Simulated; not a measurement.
# AlOPSb (doublet): what the fields show

Input

```
crystal:
  periodic: [false, false, false]
  atoms:
    - {symbol: Al, position_ang: [-4.288296, -2.168425, 4.580574]}
    - {symbol: O, position_ang: [-3.990373, -2.744361, 2.877055]}
    - {symbol: P, position_ang: [-3.846008, -1.274733, 2.103633]}
    - {symbol: Sb, position_ang: [-3.765768, 0.445027, 3.822486]}
basis:
  gaussian:
    orbitals: def2-TZVPD
magnetization:
  spin_polarized: true
  initial_magnetization: 1
hamiltonian:
  xc: {name: PBE0}
output: {forces: true, orbitals: {seedname: orbitals}}
```

Launched as:

```sh
dft run input.yaml --threads 1 --pin off --max-ram 2610MiB --events-out events.jsonl --progress --plain --runs-dir runs
```

Geometry: PBE-D3(BJ)/def2-SVP; ⟨S²⟩ = 0.82, above the pure value of 0.75; core potentials replace the inner electrons of Sb.

Computed with isolated molecule in a Gaussian basis; Kohn-Sham density functional theory, functional PBE0.

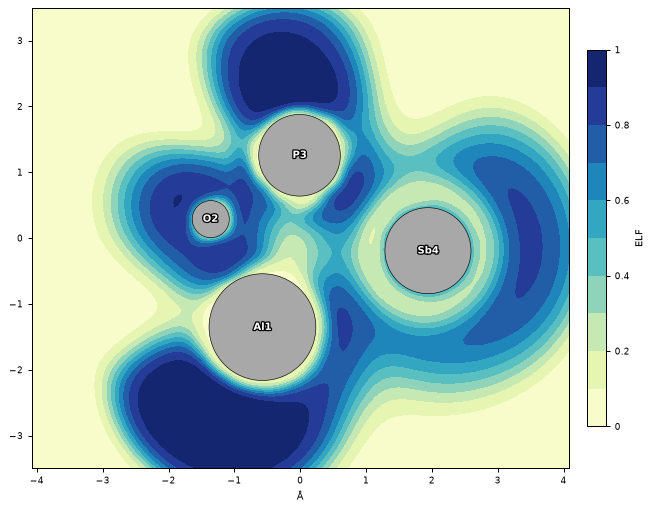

Figure 1. ELF on the molecular plane. Grey discs cover the atomic cores.

Question: Describe what can be read from this map.

Answer:
- The section cuts through Al, O, P and Sb sites.
- P–O (1.67 Å): the ELF peaks at about 0.80 between the atoms, as expected for a shared but strongly polarised pair.
- Al–O (1.82 Å): the ELF peaks at about 0.90 in the valence shell of O, 0.6 Å from its nucleus, and is about 0.55 at the midpoint.
- Sb–P (2.43 Å): the ELF peaks at about 0.85 in the valence shell of P, 0.9 Å from its nucleus, and drops to about 0.20 between the two atoms.
- Al–P (2.67 Å): the ELF is about 0.30 at the midpoint.
- Al–Sb (2.77 Å): the ELF is about 0.70 at the midpoint.
- The ELF also peaks beside Sb4, O2 and P3, away from the bonds: non-bonding electrons, paired or unpaired.

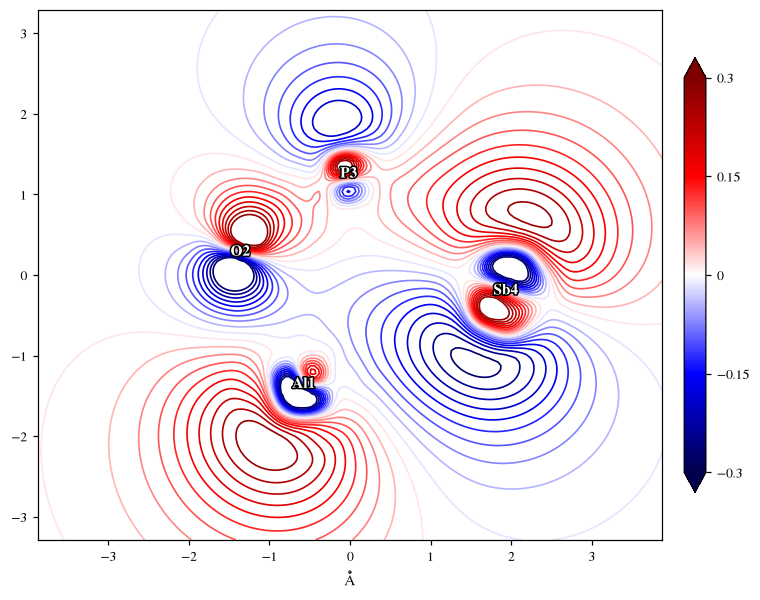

Figure 2. One frontier orbital on the molecular plane (values in Å⁻³ᐟ²; the overall sign is arbitrary).

Question: Which orbital is it: HOMO (α) or LUMO (α)?

Answer: The HOMO (α), at −5.71 eV. It lies mainly on Al1 (about 40 %), Sb4 (about 40 %) and P3 (about 10 %).

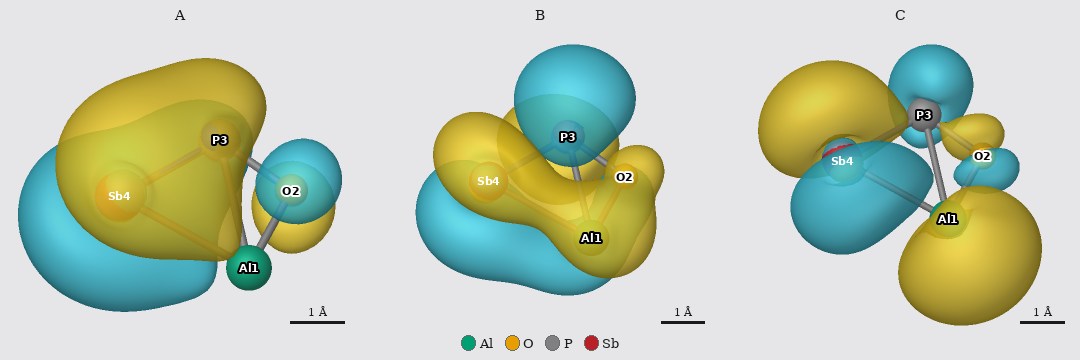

Figure 3. Three frontier orbitals at ±0.06 Å⁻³ᐟ² (yellow and cyan are the two phases), in no order.

Question: Which picture is the HOMO−1, the HOMO and the LUMO? All are α orbitals.

Answer: A is the HOMO−1 (α) (−6.49 eV). By Hirshfeld shares it lies mainly on Sb4 (about 60 %), P3 (about 20 %) and O2 (about 10 %). C is the HOMO (α) (−5.71 eV). It lies mainly on Al1 (about 40 %), Sb4 (about 40 %) and P3 (about 10 %). B is the LUMO (α) (−2.94 eV). Its weight (Hirshfeld) is mainly on P3 (about 50 %), Sb4 (about 25 %), Al1 (about 15 %) and O2 (about 5 %).

Question: What is the gap between the highest occupied and lowest empty α orbitals?

Answer: 2.77 eV between the orbital energies.

Timing: the run behind this (4 atoms in its input) took 33 s (wall time) on one thread of Intel Xeon 6975P-C (Granite Rapids). The host was shared, so the time is rough. The program was a development build.
